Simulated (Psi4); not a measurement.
**Optimise calculation of CH2InN**

The run: optimise calculation of CH2InN. Method and program: SVWN5/3-21G, RKS (Psi4 1.11).

The atoms were displaced at random from an optimised geometry.

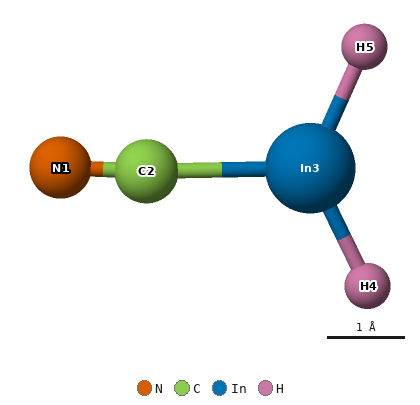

*The structure as given in the input (ball-and-stick view, seen on its broad side; atoms are numbered from 1 in the order of the input). Sticks mark near contacts.*

**Input file (ch2inn.inp)**
```
memory 1.6 GB

molecule system {
  N      0.162451    -1.899474     1.567003
  C      0.074857    -1.075841     0.812255
  In    -0.057334     0.582829    -0.525905
  H     -1.025722     0.312670    -1.917591
  H      0.859990     1.981785    -0.044085
  symmetry c1
  no_reorient
  no_com
}

set basis 3-21G
set reference rks
set geom_maxiter 60
set g_convergence cfour
set s_orthogonalization lowdin

optimize('scf', dft_functional={"name": "SVWN5", "x_functionals": {"LDA_X": {}}, "c_functionals": {"LDA_C_VWN": {}}})
```

Run on 1 thread of Intel Xeon (Granite Rapids), 128 GiB of memory available, shared host.

Command:
```bash
psi4 -n 1 ch2inn.inp ch2inn.out
```

**What the program printed**
```
Psi4 1.11 release

RuntimeError:
Fatal Error: LOWDIN is not a valid choice

Printing out the relevant lines from the Psithon --> Python processed input file:
    core.IO.set_default_namespace("system")
    core.set_global_option("BASIS", "3-21G")
    core.set_global_option("REFERENCE", "rks")
    core.set_global_option("GEOM_MAXITER", 60)
    core.set_global_option("G_CONVERGENCE", "cfour")
--> core.set_global_option("S_ORTHOGONALIZATION", "lowdin")
    optimize('scf', dft_functional={"name": "SVWN5", "x_functionals": {"LDA_X": {}}, "c_functionals": {"LDA_C_VWN": {}}})

!----------------------------------------------------------------------------------!
!                                                                                  !
! Fatal Error: LOWDIN is not a valid choice                                        !
!                                                                                  !
!----------------------------------------------------------------------------------!

    Psi4 run time: 0:00:00.05
```

**Outcome**

| quantity | value |
| --- | --- |
| outcome | refused by the program |

Some settings of this run were drawn to be unusual or wrong (s_orthogonalization set to lowdin). The program refused the input: “Fatal Error: LOWDIN is not a valid choice”

Time and hardware: the Psi4 run behind this (5 atoms in its input) lasted 1 s of wall time on one thread of Intel Xeon 6975P-C (Granite Rapids). The machine was shared with other jobs, which can slow a run.
